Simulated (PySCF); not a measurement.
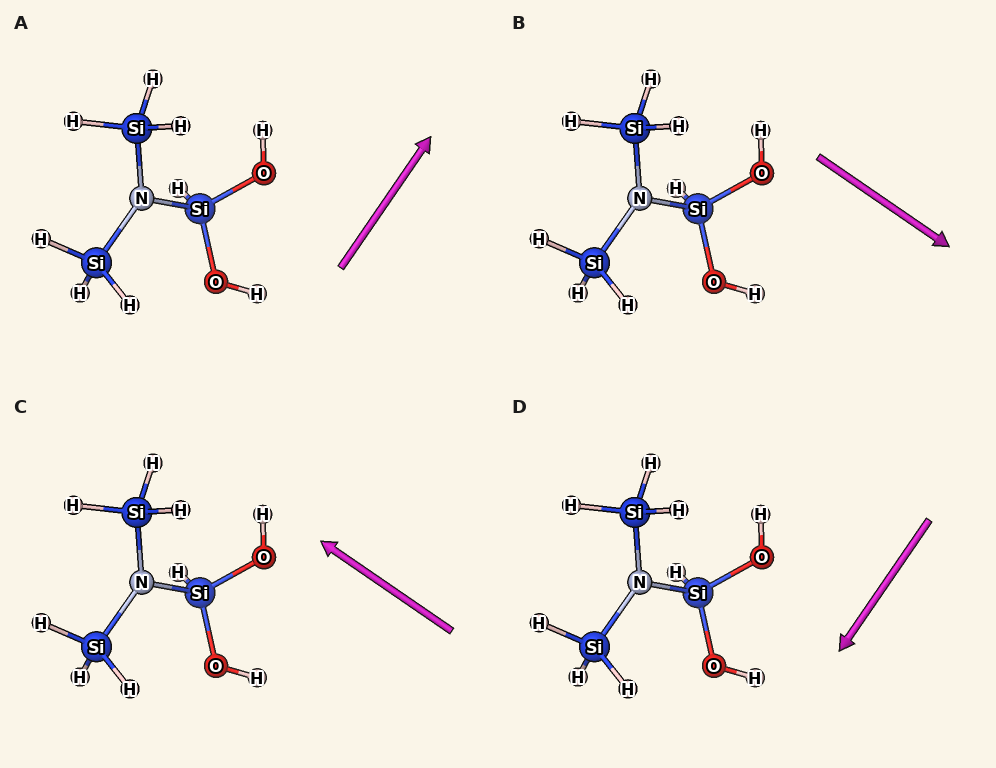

The same molecule four times, each with an arrow. Geometry: an end point of a reaction path computed with GFN2-xTB. Level of theory: PBE0/pcSseg-1, gas phase (PySCF 2.14.0).

**Which arrow points along the dipole moment, from the negative to the positive end?**

A. The dipole moment is 1.29 D.

The PBE0/pcSseg-1 NMR shielding run behind this (15 atoms in its input) needed 17 s on one thread of Intel Xeon Platinum 8559C, with a peak memory of 0.75 GiB. The host was shared with other jobs, which can slow a run.
